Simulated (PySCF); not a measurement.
Run report: C5H14OP (charge +1), NMR shielding calculation

System: C5H14OP, charge +1, SMILES CCCC[PH2+]CO.
Method: GIAO PBE0/pcSseg-1 NMR shielding, non-relativistic, IEF-PCM water (PySCF 2.14.0).

The geometry comes from this level: PBE0-D3(BJ)/def2-SVP. It belongs to a series of runs on one base structure; here: solvent water. Figures and captions count atoms from 1; the log counts them from 0 in places.

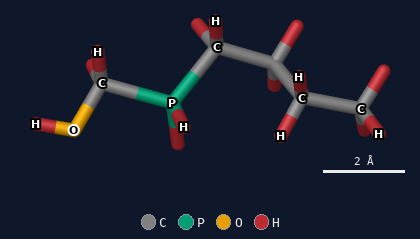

**Figure 1.** The structure (stick view, seen at a tilt). Bond lengths as drawn: C–C 1.52 to 1.53 Å, C–H 1.10 to 1.11 Å, C–O 1.38 Å, C–P 1.81 to 1.83 Å, H–O 0.97 Å and H–P 1.41 Å.

Input:
```
{"job": {"kind": "nmr", "xc": "PBE0", "basis": "pcSseg-1", "solvent": "water", "pop": false}, "charge": 1, "multiplicity": 1}
C     -2.730262     0.300910    -0.037911
C     -1.248592     0.249890     0.296070
C     -0.710189    -1.173550     0.367159
C      0.746271    -1.278901     0.824959
P      1.910783    -0.344553    -0.195130
C      3.654095    -0.784100     0.131065
O      4.384692     0.017696    -0.726149
H     -3.326920    -0.210261     0.733119
H     -2.941637    -0.185526    -1.002814
H     -3.086843     1.338166    -0.101231
H     -1.064767     0.759937     1.258607
H     -0.690653     0.827048    -0.467516
H     -1.307624    -1.763948     1.080452
H     -0.827076    -1.674648    -0.609074
H      1.102893    -2.322965     0.811135
H      0.878651    -0.903586     1.854647
H      1.667584    -0.560805    -1.567820
H      1.793309     1.046113    -0.005242
H      3.749410    -1.873824    -0.049793
H      3.833801    -0.603177     1.210286
H      5.330367    -0.149365    -0.621584
```

The first line tells a small driver script what to run in PySCF; the rest is the geometry in Å.

Launched with:
```bash
OMP_NUM_THREADS=1 python <driver script> task.json out
```

What the program printed:
```
coarse grid: 16824 points
cycle   1  E = -614.7288676787  dE =  7.507e-01  |g| = 6.443e-01  |ddm| = 3.805e+00
cycle   2  E = -614.6854484302  dE =  4.342e-02  |g| = 8.200e-01  |ddm| = 1.044e+00
cycle   3  E = -614.8129275210  dE = -1.275e-01  |g| = 6.524e-02  |ddm| = 6.100e-01
cycle   4  E = -614.8135719962  dE = -6.445e-04  |g| = 2.846e-02  |ddm| = 6.621e-02
cycle   5  E = -614.8137497060  dE = -1.777e-04  |g| = 4.305e-03  |ddm| = 2.391e-02
cycle   6  E = -614.8137535652  dE = -3.859e-06  |g| = 1.305e-03  |ddm| = 4.459e-03
final grid: 154384 points
cycle   7  E = -614.8660369245  dE = -4.112e-05  |g| = 1.085e-02  |ddm| = 2.819e-02
cycle   8  E = -614.8660247065  dE =  1.222e-05  |g| = 1.332e-02  |ddm| = 1.717e-02
cycle   9  E = -614.8660644111  dE = -3.970e-05  |g| = 8.765e-04  |ddm| = 9.361e-03
cycle  10  E = -614.8660645509  dE = -1.397e-07  |g| = 1.540e-04  |ddm| = 6.670e-04
cycle  11  E = -614.8660645552  dE = -4.384e-09  |g| = 3.015e-05  |ddm| = 1.377e-04
cycle  12  E = -614.8660645554  dE = -1.728e-10  |g| = 1.475e-05  |ddm| = 3.406e-05
```

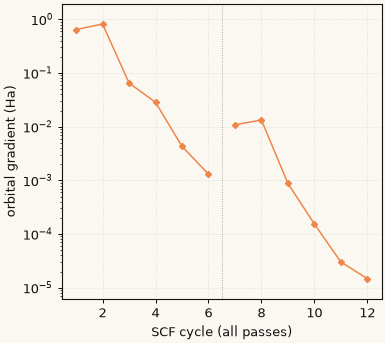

**Figure 2.** Convergence of the self-consistent field: orbital gradient against the SCF cycle. The dotted line marks the change from a coarse to the final integration grid. The first 6 cycles use a coarse grid, the final grid takes over at cycle 7, and the field converges after 12 cycles in all.

```
converged SCF energy = -614.8660645554

GIAO shielding tensors (ppm)
atom      isotropic    diamagn.    paramagn.     s11        s22        s33       span
  0 C      169.098     244.936     -75.838    157.968    162.147    187.177     29.209
  1 C      159.118     251.169     -92.051    149.419    158.560    169.374     19.954
  2 C      156.212     250.201     -93.989    142.645    155.614    170.377     27.732
  3 C      168.707     257.102     -88.395    153.077    165.062    187.982     34.905
  4 P      350.870     969.375    -618.505    295.933    335.511    421.165    125.232
  5 C      128.556     250.361    -121.805     99.737    107.487    178.445     78.708
  6 O      335.019     385.578     -50.559    294.846    306.232    403.980    109.135
  7 H       30.282      28.241       2.042     25.974     28.208     36.665     10.690
  8 H       30.324      29.011       1.313     25.966     28.575     36.431     10.465
  9 H       30.000      28.112       1.888     25.272     27.316     37.411     12.139
 10 H       29.972      33.278      -3.306     24.834     30.379     34.704      9.870
 11 H       29.888      34.549      -4.661     23.814     31.516     34.333     10.519
 12 H       29.417      31.566      -2.149     23.935     29.020     35.297     11.362
 13 H       29.685      32.909      -3.224     24.892     29.573     34.588      9.696
 14 H       28.887      30.187      -1.300     22.647     28.103     35.911     13.264
 15 H       28.917      31.789      -2.871     23.815     27.950     34.987     11.172
 16 H       25.311      28.938      -3.627     20.851     24.485     30.596      9.745
 17 H       25.005      29.415      -4.410     20.064     25.014     29.937      9.874
 18 H       26.456      27.379      -0.923     21.583     26.910     30.875      9.292
 19 H       26.459      27.980      -1.522     21.607     26.964     30.805      9.198
 20 H       29.385      24.601       4.784     19.031     24.238     44.885     25.854
```

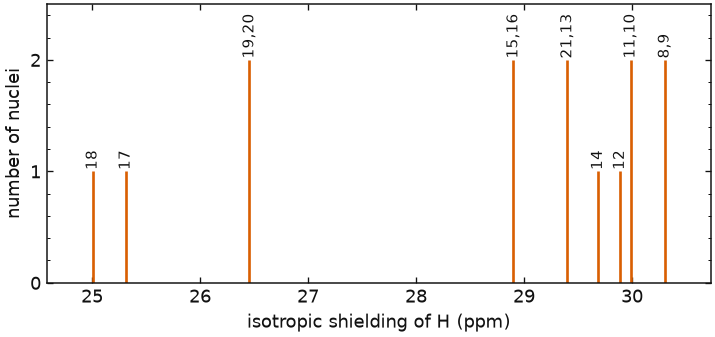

**Figure 3.** Isotropic shieldings of the hydrogen nuclei in this fixed geometry, labelled by atom number; shielding grows to the right, so chemical shift grows to the left. The least shielded is H18 (25.0 ppm), the most shielded H9 (30.3 ppm).

Results in brief:

```tsv
quantity	value
outcome	converged
total energy	−614.866065 hartree
HOMO	−8.72 eV
LUMO	0.19 eV
isotropic shielding, C	128.6 to 169.1 ppm
isotropic shielding, P	350.9 ppm
isotropic shielding, O	335.0 ppm
isotropic shielding, H	25.0 to 30.3 ppm
hardware	1 CPU thread, shared host
wall time	30 s
peak memory	1.2 GiB
```

Hardware used: one thread of Intel Xeon Platinum 8488C. The machine was shared with other jobs.
